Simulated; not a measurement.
System: a (111) slab cut from ThMg$_{2}$ (Fd-3m), unrelaxed, ended by Th above and Mg below, 18 atoms in the cell.

```yaml
crystal:
  lattice:
    - [5.98133, 0.00000, 0.00000]
    - [-2.99066, 5.17998, 0.00000]
    - [0.00000, 0.00000, 29.04073]
  atoms:
    - { symbol: Mg, position: [0.00000, 0.00000, 0.25826] }
    - { symbol: Th, position: [0.33333, 0.66667, 0.27928] }
    - { symbol: Mg, position: [0.83333, 0.16667, 0.34234] }
    - { symbol: Mg, position: [0.83333, 0.66667, 0.34234] }
    - { symbol: Mg, position: [0.33333, 0.16667, 0.34234] }
    - { symbol: Th, position: [0.33333, 0.66667, 0.40541] }
    - { symbol: Mg, position: [0.66667, 0.33333, 0.42643] }
    - { symbol: Th, position: [0.00000, 0.00000, 0.44745] }
    - { symbol: Mg, position: [0.50000, 0.50000, 0.51051] }
    - { symbol: Mg, position: [0.50000, 0.00000, 0.51051] }
    - { symbol: Mg, position: [0.00000, 0.50000, 0.51051] }
    - { symbol: Th, position: [0.00000, 0.00000, 0.57357] }
    - { symbol: Mg, position: [0.33333, 0.66667, 0.59459] }
    - { symbol: Th, position: [0.66667, 0.33333, 0.61562] }
    - { symbol: Mg, position: [0.16667, 0.83333, 0.67868] }
    - { symbol: Mg, position: [0.16667, 0.33333, 0.67868] }
    - { symbol: Mg, position: [0.66667, 0.83333, 0.67868] }
    - { symbol: Th, position: [0.66667, 0.33333, 0.74174] }
```

Computed with an electronic-structure code: DFT PBEsol, scalar-relativistic, plane waves, PAW, no spin polarisation, 6×6×1 k mesh, 420 eV cutoff, Gaussian smearing of 0.1 eV.

What does the potential across the slab give for the work function?

The work function is 2.67 eV at the right face and 3.38 eV at the left. The vacuum level is 0.71 eV higher at the left than at the right, so the slab carries a dipole along its normal; the ramp in the vacuum, at or near the edge of the plot, is the dipole correction that keeps each side flat. The outermost atoms are 14.0 Å apart, which leaves 15.0 Å of vacuum in a cell 29.0 Å high.

The atoms aren't at rest in this cell (largest force 1.6 eV/Å), so the relaxed material can differ. Spin-orbit coupling is left out, which matters for Th.

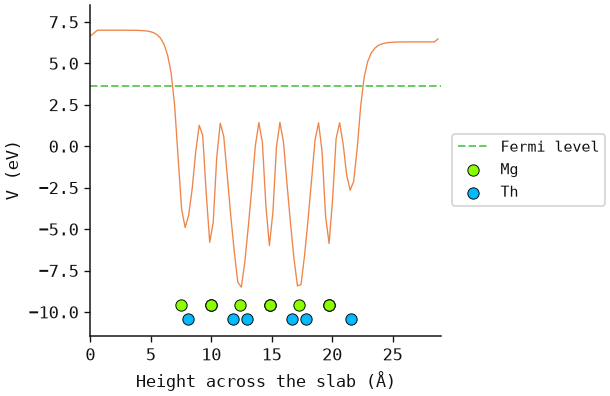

Plane-averaged electrostatic potential energy of an electron across the slab; circles at the bottom mark the heights of the atoms.

The PBEsol single point behind this (18 atoms in its input) took 63 s (wall time) on 4 threads of Arm Neoverse N1, with a peak memory of 2.3 GiB. Launch command: `dft run input.yaml --threads 4 --pin off --max-ram 7168MiB --backend cpu --events-out ev --progress --plain --runs-dir out`. The host was shared, and the program was a development build.
